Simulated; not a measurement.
# SnS, SnSe and SnTe: how the bands change down the column

SnS, SnSe and SnTe in single layers of one structure, each from a PBE calculation by the program. They differ in one element alone, S, Se and Te, which stand in one column of the periodic table. Each panel has its zero at its own valence-band top.

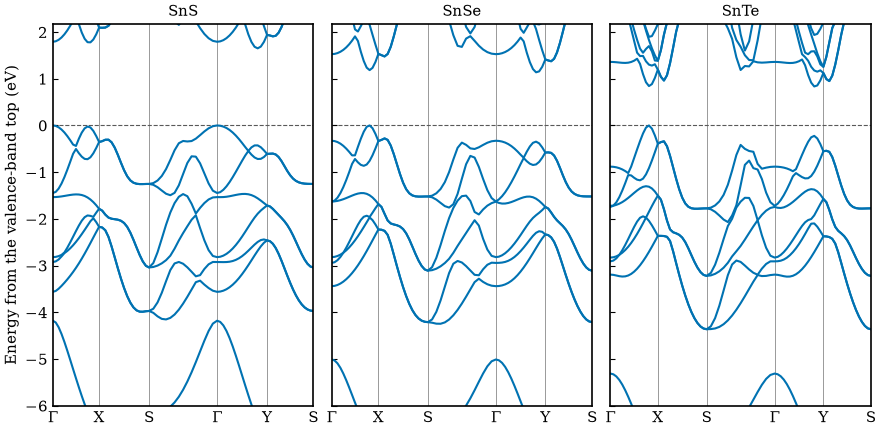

```
compound  a (Å)  gap on the path (eV)           kind                                     valence top                               conduction bottom
     SnS   4.38                  1.65       indirect                                               Γ  between Y and Γ (about 19 % of the way from Y)
    SnSe   4.51                  1.14       indirect  between X and Γ (about 19 % of the way from X)  between Y and Γ (about 19 % of the way from Y)
    SnTe   4.67                  0.84  nearly direct  between X and Γ (about 19 % of the way from X)  between Y and Γ (about 19 % of the way from Y)
```

From SnS to SnTe the gap falls at each step, from 1.65 to 0.84 eV. SnS is indirect, SnSe is indirect and SnTe is nearly direct. Spin–orbit coupling is left out, which matters most for the heaviest of them.

What the underlying runs cost (SCF, bands and DOS, PBE-D3(BJ), 4 atoms, cutoff 420 eV), on shared hosts:

| formula | k-mesh | hardware | wall time |
| --- | --- | --- | --- |
| SnS | 10×12×1 | 2 threads of AMD EPYC 7R43 (Zen 3) | 2.3 min |
| SnSe | 10×10×1 | 4 threads of Arm Neoverse V2 | 29 s |
| SnTe | 10×10×1 | 2 threads of Arm Neoverse V2 | 52 s |
